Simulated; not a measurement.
# Relaxation around P on the Cl site in KCl

P on the Cl site in KCl, a crystal with space group Fm3̄m: charge state −2, in a supercell of 64 atoms whose total spin moment was set to 2 μB. The atoms were relaxed with PBE.

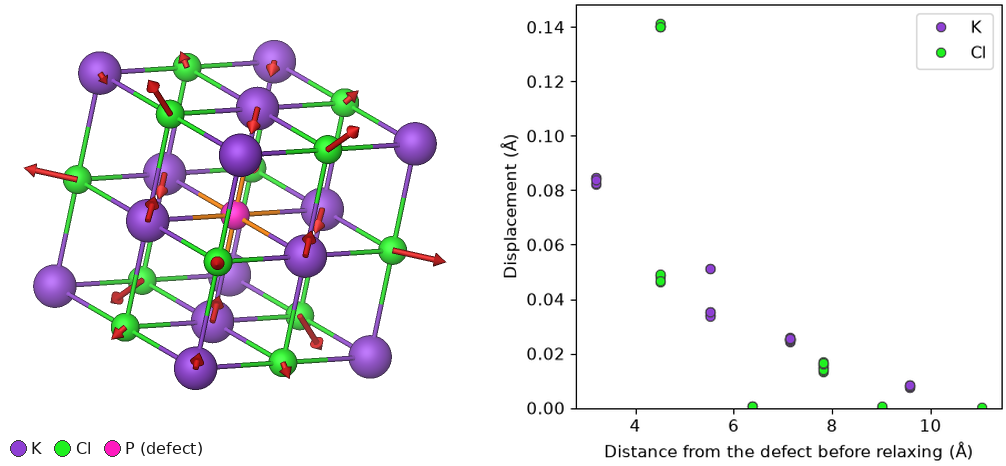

Left: the surroundings of the defect before relaxing, with arrows 11 times as long as the displacements. Right: how far each other atom moves.

The nearest neighbours of the P atom are six K. Their distance from it shrinks from 3.19 to 3.14 Å on average. Most of their motion is sideways. The largest displacement of another atom is 0.14 Å; beyond 6.4 Å, half the shortest distance between a defect and its periodic image, no atom moves by more than 0.03 Å.

Measured cost: 3.5 min on 4 threads of Arm Neoverse V2, shared host (relaxation of atoms, PBE, spin-polarised, K32PCl31, 64 atoms, charge -2, k-mesh 1×1×1, cutoff 420 eV).
